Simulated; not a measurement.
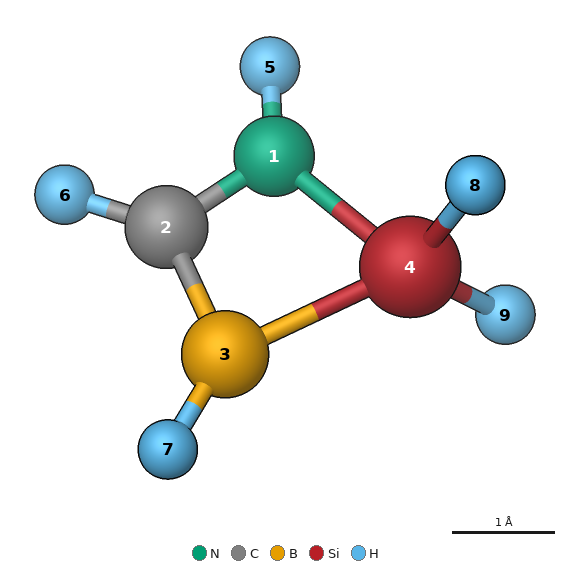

The atoms are numbered. Charge +1, singlet. The geometry was computed by an optimisation with PBE-D4/def2-SVP. No frequency run is at hand to confirm it as a minimum.

Which atoms are bonded, and how long are the bonds?

```csv
bond,length (Å)
N1–C2,1.305
N1–Si4,1.931
N1–H5,1.038
C2–B3,1.619
C2–H6,1.109
B3–Si4,2.044
B3–H7,1.202
Si4–H8,1.495
Si4–H9,1.495
```

Timing: the calculation behind this (9 atoms in its input) took 16 s of wall time on 2 threads of Arm Neoverse V1. The host was shared with other jobs. The program was a development build.
